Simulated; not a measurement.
## Electronic structure of CH3NSi in real space

```json
{"atom": "N", "x (Å)": "1.1065", "y (Å)": "-1.8998", "z (Å)": "1.0585"}
{"atom": "C", "x (Å)": "0.5788", "y (Å)": "-0.9979", "z (Å)": "0.5557"}
{"atom": "Si", "x (Å)": "-0.2582", "y (Å)": "0.4455", "z (Å)": "-0.2650"}
{"atom": "H", "x (Å)": "-1.4233", "y (Å)": "-0.0806", "z (Å)": "-1.0253"}
{"atom": "H", "x (Å)": "0.7317", "y (Å)": "1.0840", "z (Å)": "-1.1724"}
{"atom": "H", "x (Å)": "-0.6934", "y (Å)": "1.3848", "z (Å)": "0.8024"}
```

All numbers below come from an electronic-structure code, RKS PBE0/def2-SVP.

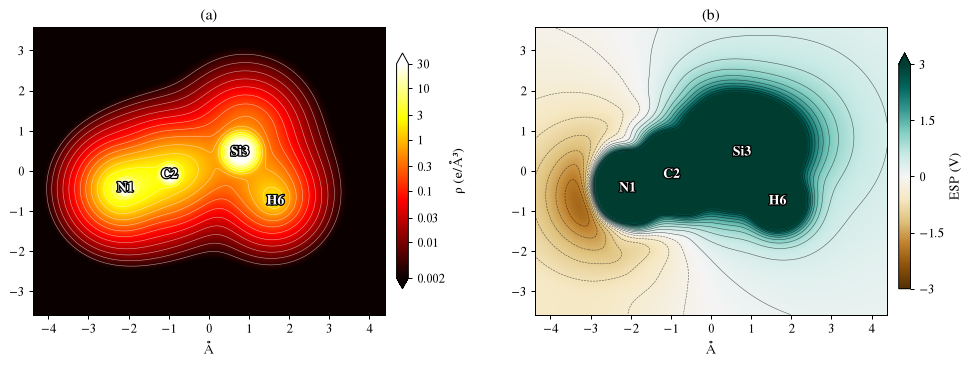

Figure 1. (a) total electron density; (b) molecular electrostatic potential on the plane of atoms C2, Si3 and H6.

What does the map show?

The section cuts through N, C, Si and H sites. C–N (1.16 Å): ρ at the midpoint is about 3.5 e/Å³. C–Si (1.86 Å): ρ is about 0.9 e/Å³ halfway. Si–H (1.49 Å): ρ is about 0.78 e/Å³ halfway. In this plane, outside the dense part of the molecule, the potential is most negative (−2.1 V) near N1.

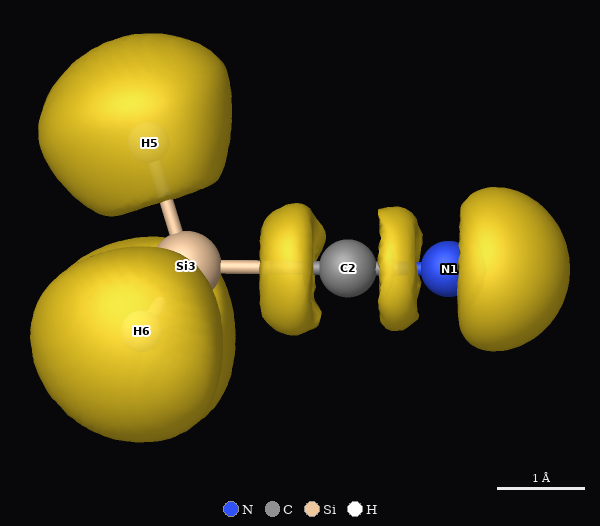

Figure 2. Isosurface of the ELF at 0.8 (yellow), seen at a tilt. Only the valence region is drawn (cores and ρ < 0.01 e/Å³ removed).

What do the ELF domains correspond to?

The ELF exceeds this value in one region between bonded C–N atoms (shared pairs), one region between bonded C–Si atoms (shared pairs), three regions around hydrogen nuclei and one lobe on N, pointing away from the bonds (lone pairs). Profiles from the grid: C–N (1.16 Å): the ELF peaks at about 0.85 between the atoms; a short, multiple covalent bond. C–Si (1.86 Å): the ELF peaks at about 1 between the atoms; a shared electron pair.

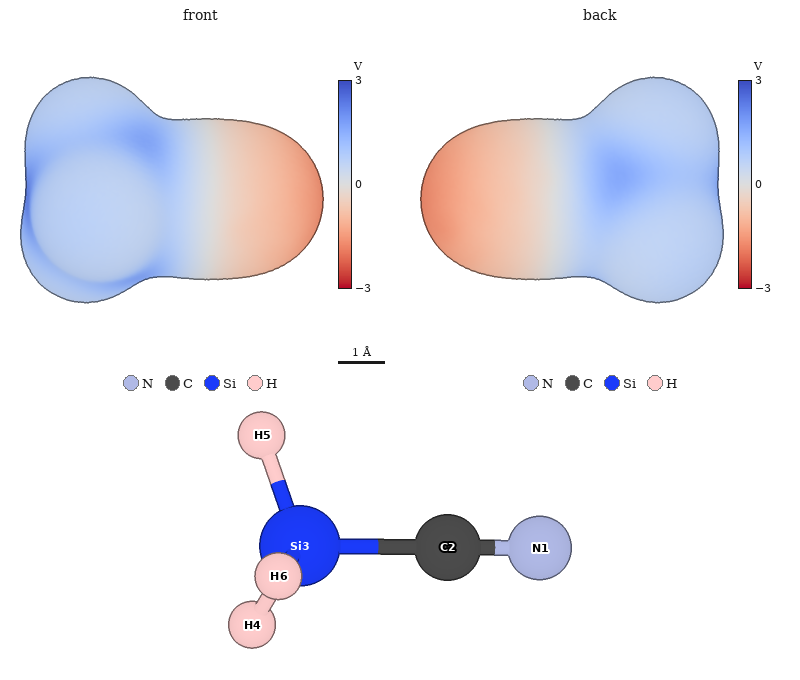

Figure 3. The molecular electrostatic potential painted on the density surface at 0.002 e/bohr³, seen from the front and from behind; the colour scale runs from red (negative) to blue (positive). The bare structure is drawn below in the same view.

Where is the surface potential most negative and most positive?

The most negative region (about −1.7 V, or −39 kcal/mol for a unit charge) lies over N1, the most positive (about +2.1 V, or +48 kcal/mol for a unit charge) over Si3. N1 is a likely acceptor of a hydrogen bond.

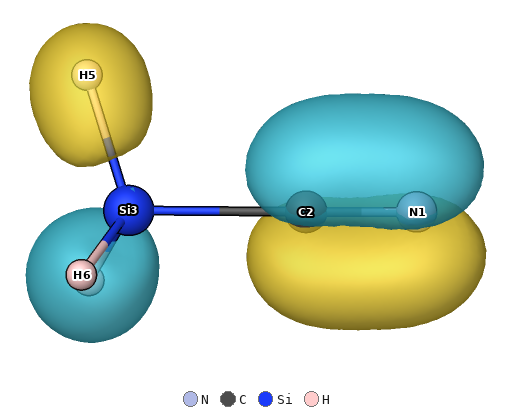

Figure 4. The HOMO at ±0.15 Å⁻³ᐟ² (yellow and cyan are the two phases), seen at a tilt.

What is the character of this orbital?

Its weight (Hirshfeld) is mainly on N1 (about 40 %), C2 (about 30 %) and Si3 (about 10 %); π-bonding across N1–C2. It is one of a degenerate set, so its orientation is arbitrary. Its energy is −9.76 eV.

Time and hardware: the PBE0/def2-SVP relaxation behind this (6 atoms in its input) took 5.8 s on one thread of Intel Xeon Platinum 8488C (Sapphire Rapids). Command: `dft run input.yaml --threads 1 --pin off --max-ram 2048MiB --backend cpu --events-out ev --progress --plain --runs-dir out`. The host was shared, and the program was a development build.
